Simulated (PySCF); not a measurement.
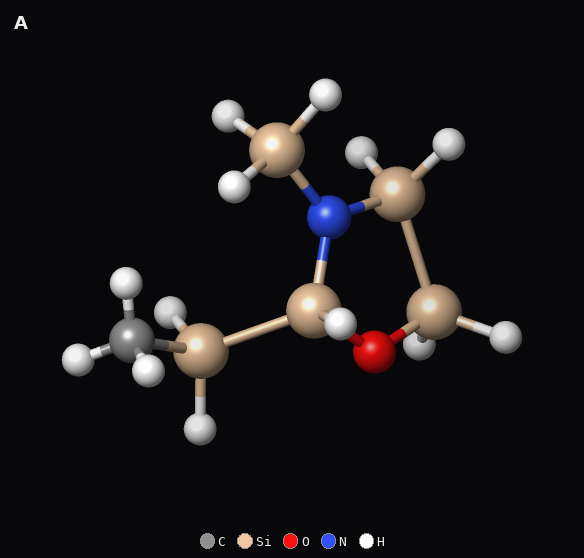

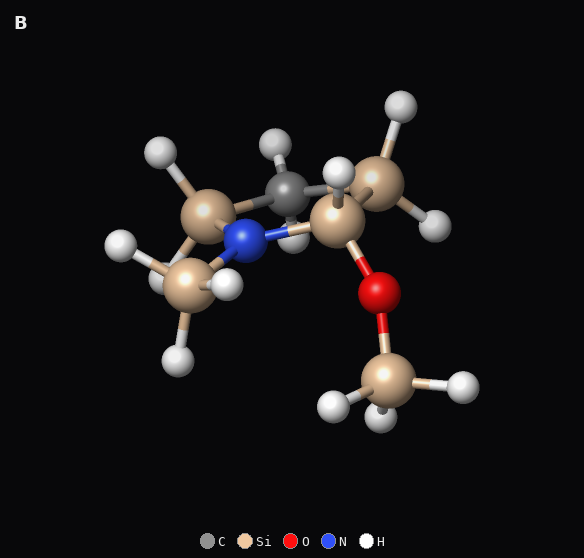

2 stationary structures of one formula. Geometries: GFN2-xTB. Electronic energies: PBE0/pcSseg-1 (PySCF 2.14.0), without zero-point energy. No frequency run is at hand to confirm each as a minimum. Each is one conformer, not always the lowest.

Question: Are they conformers, stereoisomers or constitutional isomers?

Answer: They are constitutional isomers of CH13NOSi5: A `C[SiH2][Si@H]1O[SiH2][SiH2]N1[SiH3]`, B `[SiH3]O[Si@H]1[SiH2]C[SiH2]N1[SiH3]`.

Question: Which structure is the most stable?

Answer: B is lowest; A lies 31.2 kJ/mol above it.

The geometry is semi-empirical. Around Si such bond lengths and angles can be off by a tenth of an ångström or more and by several degrees, and values that hang on the shape move with them.

Time and hardware: of two timed runs behind this (PBE0/pcSseg-1 NMR shielding; inputs of 21 atoms), the shorter took 70 s of wall time and the longer 73 s, on one thread of Arm Neoverse V1. The hosts were shared with other jobs.
